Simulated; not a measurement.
## Electronic structure of C$_{4}$H$_{20}$N$_{4}$NiO$_{2}$ (charge +2, triplet) in real space

```yaml
atoms:
  - { symbol: Ni, position_ang: [0.2875, 0.0002, 0.2871] }
  - { symbol: O, position_ang: [0.4040, 0.0095, 2.4805] }
  - { symbol: H, position_ang: [1.0783, 0.4730, 3.0160] }
  - { symbol: H, position_ang: [-0.1167, -0.5009, 3.1313] }
  - { symbol: O, position_ang: [2.4802, -0.0141, 0.4035] }
  - { symbol: H, position_ang: [3.0106, -0.4612, 1.0929] }
  - { symbol: H, position_ang: [3.1338, 0.4899, -0.1199] }
  - { symbol: N, position_ang: [-1.8128, 0.1694, 0.4186] }
  - { symbol: C, position_ang: [-2.1074, 1.5549, 0.8793] }
  - { symbol: C, position_ang: [-1.1913, 2.5235, 0.1463] }
  - { symbol: N, position_ang: [0.2205, 2.1104, 0.3666] }
  - { symbol: H, position_ang: [-2.2801, 0.0068, -0.4874] }
  - { symbol: H, position_ang: [-2.2575, -0.5070, 1.0572] }
  - { symbol: H, position_ang: [-3.1718, 1.8301, 0.7281] }
  - { symbol: H, position_ang: [-1.9086, 1.5955, 1.9696] }
  - { symbol: H, position_ang: [-1.3930, 2.4970, -0.9454] }
  - { symbol: H, position_ang: [-1.3833, 3.5650, 0.4789] }
  - { symbol: H, position_ang: [0.5115, 2.4089, 1.3105] }
  - { symbol: H, position_ang: [0.8396, 2.6291, -0.2739] }
  - { symbol: N, position_ang: [0.3679, -2.1099, 0.2202] }
  - { symbol: C, position_ang: [0.1472, -2.5234, -1.1914] }
  - { symbol: C, position_ang: [0.8793, -1.5547, -2.1081] }
  - { symbol: N, position_ang: [0.4185, -0.1692, -1.8132] }
  - { symbol: H, position_ang: [1.3129, -2.4057, 0.5103] }
  - { symbol: H, position_ang: [-0.2709, -2.6301, 0.8396] }
  - { symbol: H, position_ang: [0.4806, -3.5647, -1.3833] }
  - { symbol: H, position_ang: [-0.9446, -2.4978, -1.3927] }
  - { symbol: H, position_ang: [1.9698, -1.5951, -1.9102] }
  - { symbol: H, position_ang: [0.7273, -1.8299, -3.1724] }
  - { symbol: H, position_ang: [-0.4879, -0.0069, -2.2798] }
  - { symbol: H, position_ang: [1.0565, 0.5074, -2.2587] }
```

Geometry: PBE-D4/def2-SVP; not at a stationary point (largest force 1.0 eV/Å).

The calculation used an electronic-structure code, UKS PBE0-D4/def2-TZVP.

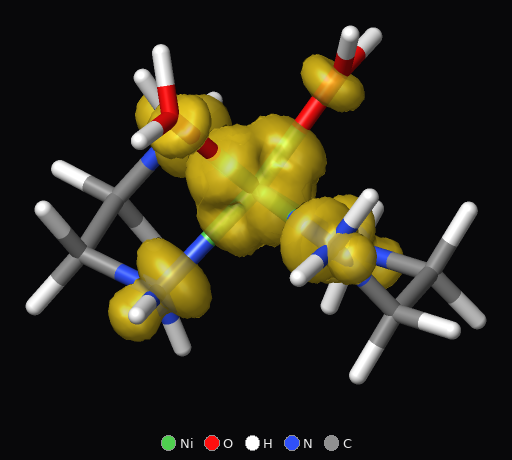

Figure 1. Isosurfaces of the spin density (α minus β) at +0.015 (yellow) and −0.015 e/Å³ (cyan), seen at a tilt.

> Where is the unpaired spin?

The unpaired spin (2 electrons) lies mostly on Ni1 (about 1.7), in electrons by Hirshfeld's partition. Only one sign reaches the isovalue.

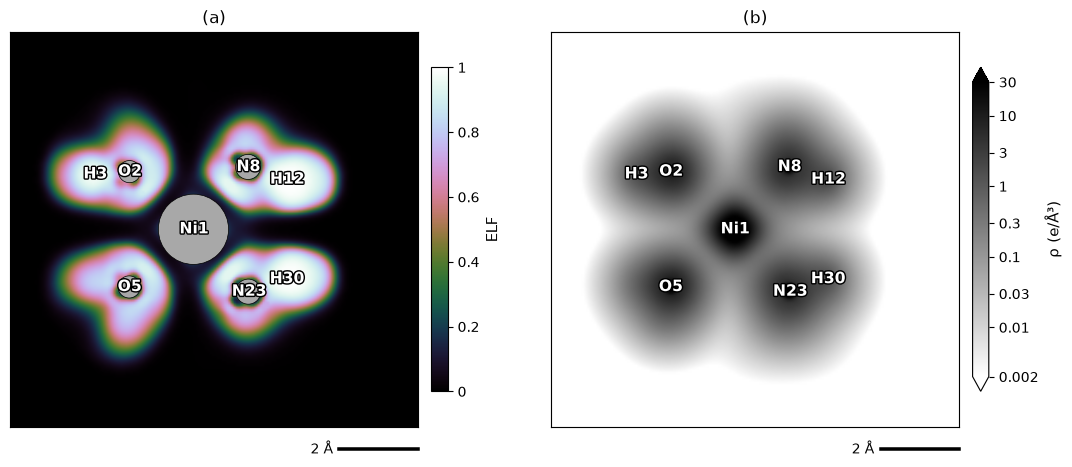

Figure 2. (a) electron localisation function; (b) total electron density on the plane of atoms O5, Ni1 and N23. Grey discs cover the atomic cores in the ELF map.

> What does the map show?

Atoms in the plane: Ni, O, H and N. Ni–N (2.11 Å): ρ at the midpoint is about 0.48 e/Å³; the ELF peaks at about 0.95 in the valence shell of N, 0.7 Å from its nucleus, and is about 0.25 at the midpoint. Ni–O (2.20 Å): ρ at the midpoint is about 0.29 e/Å³; the ELF peaks at about 0.90 in the valence shell of O, 0.6 Å from its nucleus, and is about 0.10 at the midpoint. O–H (0.98 Å): ρ at the midpoint is about 3.7 e/Å³; the ELF climbs to about 1 towards the hydrogen, as it does in any bond to H: a covalent bond by its length. N–H (1.03 Å): the density is about 2.8 e/Å³ at the midpoint; the ELF climbs to about 1 towards the hydrogen (an ordinary covalent bond to hydrogen).

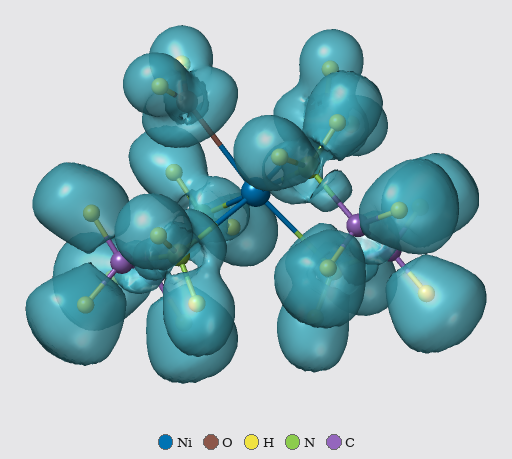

Figure 3. Isosurface of the electron localisation function at 0.75 (cyan), seen at an oblique angle. Only the valence region is drawn (cores and ρ < 0.01 e/Å³ removed).

> Where are the electrons localised?

The ELF exceeds this value in two regions between bonded C–C atoms (shared pairs), eight regions around hydrogen nuclei, four joined regions spread over several atoms (H, N), in which their bonds and any lone pairs are merged and two joined regions spread over several atoms (H, O), in which their bonds and any lone pairs are merged. Profiles from the grid: C–N (1.49 Å): the ELF peaks at about 0.95 between the atoms: a shared electron pair. C–C (1.52 Å): the ELF peaks at about 0.95 between the atoms (localised, covalent bonding).

Cost: the PBE0-D4/def2-TZVP single point behind this (31 atoms in its input) took 8.5 s of wall time on one NVIDIA H100 GPU, with 2 threads of AMD EPYC 7R13. The command was `dft run in.yaml --threads 2 --pin off --events-out ev --progress --plain --max-ram 22528MiB --backend cuda --devices 0, --max-vram 18GiB`. The host and GPU were shared with other jobs. The program was a development build.
